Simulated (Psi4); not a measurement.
# C3H3NS (thiazole): B3LYP/6-31G(d) (Cartesian functions)

What is the vertical singlet–triplet gap of C3H3NS (thiazole) at B3LYP/6-31G* (Cartesian functions)? 

The results are computed with Psi4 1.11.

1 further run of the same task is left out (set aside as unsound or not needed).

### Step 1. The molecule

The species is C3H3NS (8 atoms), meant as a singlet with charge 0. SMILES: `c1cscn1`. The shape is that of a PBE0-D4/def2-TZVP optimisation.

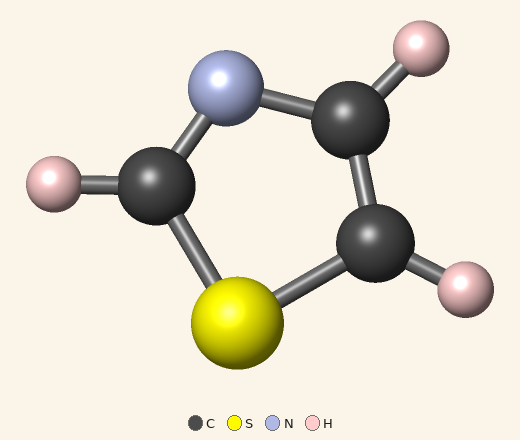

Viewed from a chosen angle; carbon dark grey, sulfur yellow, nitrogen light blue, hydrogen pink.

### Step 2. Energy and forces at B3LYP/6-31G(d) (Cartesian functions)

Contents of job.dat:

```
memory 1600 mb

molecule {
  0 1
  C     -0.315900     0.794600     0.466600
  C      0.996500     0.480400     0.288700
  S      1.117900    -0.982000    -0.578300
  C     -0.594400    -1.067400    -0.640100
  N     -1.212700    -0.085900    -0.061700
  H     -0.675700     1.673200     0.985500
  H      1.870300     1.021500     0.615600
  H     -1.093800    -1.891400    -1.132100
  units angstrom
  symmetry c1
  no_reorient
  no_com
}

set {
  reference rks
  puream false
  e_convergence 1e-09
  d_convergence 1e-08
  scf_type pk
  dft_radial_points 99
  dft_spherical_points 590
}

result, w = gradient("b3lyp/6-31G*", return_wfn=True)
oeprop(w, "DIPOLE", "WIBERG_LOWDIN_INDICES", "QUADRUPOLE")
print_variables()
```

Started as:

```sh
$ psi4 -i job.dat -o job.out -n 1
```

job.out:

```text
[...]
  Running in c1 symmetry.
[...]
  Nuclear repulsion =  206.486931293216486
[...]
  Multiplicity = 1
[...]
  Nalpha       = 22
  Nbeta        = 22
[...]
    Number of basis functions: 85
[...]
   @RKS iter   1:  -568.74956002490819    1.95999e-01   8.75109e-03 DIIS/ADIIS
[...]
   @RKS iter  13:  -569.04592255285752   -3.18323e-12   2.78327e-09 DIIS
[...]
    Orbital Energies [Eh]
    ---------------------
    Doubly Occupied:
       1A    -88.919189     2A    -14.336664     3A    -10.248358
       4A    -10.221198     5A    -10.219838     6A     -7.982288
       7A     -5.945826     8A     -5.942289     9A     -5.939739
      10A     -0.971261    11A     -0.807839    12A     -0.746418
      13A     -0.596988    14A     -0.575635    15A     -0.512853
      16A     -0.432090    17A     -0.420282    18A     -0.414643
      19A     -0.370015    20A     -0.288362    21A     -0.275119
      22A     -0.252626
[...]
  @RKS Final Energy:  -569.04592255285752
   => Energetics <=
    Nuclear Repulsion Energy =            206.4869312932164860
    One-Electron Energy =               -1189.3694922901611335
    Two-Electron Energy =                 454.2042701340847088
    DFT Exchange-Correlation Energy =     -40.3676316899975092
    Empirical Dispersion Energy =           0.0000000000000000
    VV10 Nonlocal Energy =                  0.0000000000000000
    Total Energy =                       -569.0459225528575189
[...]
  -Total Gradient:
     Atom            X                  Y                   Z
    ------   -----------------  -----------------  -----------------
       1        0.000544077745    -0.007308204908    -0.004325602487
       2       -0.005165454681    -0.009223489145    -0.005511083549
       3       -0.017353266054     0.012532343262     0.007319799951
       4        0.009206725818     0.006570987705     0.003949246856
       5        0.012604774789    -0.001333702980    -0.000707971163
       6        0.000783404683    -0.001342641336    -0.000797179688
       7       -0.001379053606    -0.001045216861    -0.000622612950
       8        0.000766818126     0.001145930996     0.000693082343
[...]
 Multipole Moments:
 ------------------------------------------------------------------------------------
     Multipole            Electronic (a.u.)      Nuclear  (a.u.)        Total (a.u.)
 ------------------------------------------------------------------------------------
 L = 1.  Multiply by 2.5417464519 to convert [e a0] to [Debye]
 Dipole X            :        -18.3445037           18.9265520            0.5820483
 Dipole Y            :         26.9576314          -26.9558093            0.0018220
 Dipole Z            :         16.1138963          -16.1089704            0.0049259
 Magnitude           :                                                    0.5820720
 L = 2.  Multiply by 1.3450342976 to convert [e a0^2] to [Debye ang]
 Quadrupole XX       :       -185.0591025          157.5460424          -27.5130601
 Quadrupole XY       :         32.8658730          -31.4735893            1.3922837
[...]
```

Wall time 17 s (1 thread of Intel Xeon 6975P-C (Granite Rapids), shared host); peak memory 0.8 GiB.

### Step 3. The triplet at the same level

Contents of calc.dat:

```
memory 1600 MB

molecule system {
  0 3
  C
  C 1 1.361163
  S 2 1.704418 1 109.4639
  C 3 1.715542 2 89.42383 1 -0.00079
  N 4 1.296219 3 114.98198 2 0.00024
  H 1 1.081966 2 124.80292 3 -179.99337
  H 2 1.078508 1 128.73673 6 0.01365
  H 4 1.081869 5 124.01832 1 179.98931
  symmetry c1
}

set {
  basis 6-31G*
  reference uks
  puream false
  e_convergence 1e-09
  d_convergence 1e-08
  scf_type pk
  dft_radial_points 99
  dft_spherical_points 590
  maxiter 100
}

e, wfn = gradient('b3lyp', return_wfn=True)
```

Started as:

```sh
$ psi4 -n 1 calc.dat calc.out
```

calc.out, shortened:

```text
[...]
  Running in c1 symmetry.
[...]
  Nuclear repulsion =  206.486917231565343
[...]
  Multiplicity = 3
[...]
  Nalpha       = 23
  Nbeta        = 21
[...]
    Number of basis functions: 85
[...]
   @UKS iter   1:  -568.57317523930965    3.72383e-01   8.96522e-03 ADIIS/DIIS
[...]
   @UKS iter  19:  -568.89933267404433   -1.25056e-12   4.55875e-09 DIIS
[...]
   @S^2 Observed:                2.017829848E+00
[...]
  @UKS Final Energy:  -568.89933267404433
   => Energetics <=
    Nuclear Repulsion Energy =            206.4869172315653429
    One-Electron Energy =               -1189.2563795628614116
    Two-Electron Energy =                 454.2789868250590644
    DFT Exchange-Correlation Energy =     -40.4088571678072768
    Empirical Dispersion Energy =           0.0000000000000000
    VV10 Nonlocal Energy =                  0.0000000000000000
    Total Energy =                       -568.8993326740442171
[...]
 Multipole Moments:
 ------------------------------------------------------------------------------------
     Multipole            Electronic (a.u.)      Nuclear  (a.u.)        Total (a.u.)
 ------------------------------------------------------------------------------------
 L = 1.  Multiply by 2.5417464519 to convert [e a0] to [Debye]
 Dipole X            :          0.0001041           -0.0001672           -0.0000630
 Dipole Y            :         -1.3121084            1.7676560            0.4555476
 Dipole Z            :          1.3513203           -1.0424265            0.3088938
 Magnitude           :                                                    0.5503990
[...]
  -Total Gradient:
     Atom            X                  Y                   Z
    ------   -----------------  -----------------  -----------------
       1       -0.000001223363     0.042807208357     0.130664425582
       2        0.000000851530    -0.017737446712    -0.098274471728
       3       -0.000003617441     0.012231348608    -0.085206732442
       4        0.000002622904     0.054096382497     0.008122877693
       5       -0.000002108216    -0.090302235881     0.041307478063
       6        0.000000825942    -0.000784562146     0.002662395112
       7        0.000001484589    -0.000989853121    -0.000157901627
       8        0.000001166830     0.000677122160     0.000891020669
[...]
```

It took 31 s on 1 thread of Intel Xeon 6975P-C (Granite Rapids), shared host; peak memory 0.8 GiB.

### Step 4. Outcome

At B3LYP/6-31G* (Cartesian functions):

| quantity | value |
| --- | --- |
| singlet: total energy | -569.04592 Eh |
| singlet: dipole moment | 1.48 D |
| singlet: HOMO energy | -6.87 eV |
| singlet: LUMO energy | -0.64 eV |
| singlet: HOMO–LUMO gap | 6.23 eV |
| singlet: largest force on an atom | 1.163 eV/Å |
| triplet: total energy | -568.89933 Eh |
| triplet: dipole moment | 1.40 D |
| triplet: HOMO energy (highest over α and β) | -2.89 eV |
| triplet: ⟨S²⟩ | 2.018 |
| triplet: largest force on an atom | 7.070 eV/Å |
| vertical energy of the triplet above the singlet | 3.989 eV |

At this shape the triplet lies 3.99 eV (92 kcal/mol) above the singlet. The largest force (singlet) is 1.16 eV/Å: the shape isn't a stationary point for this species at this level.
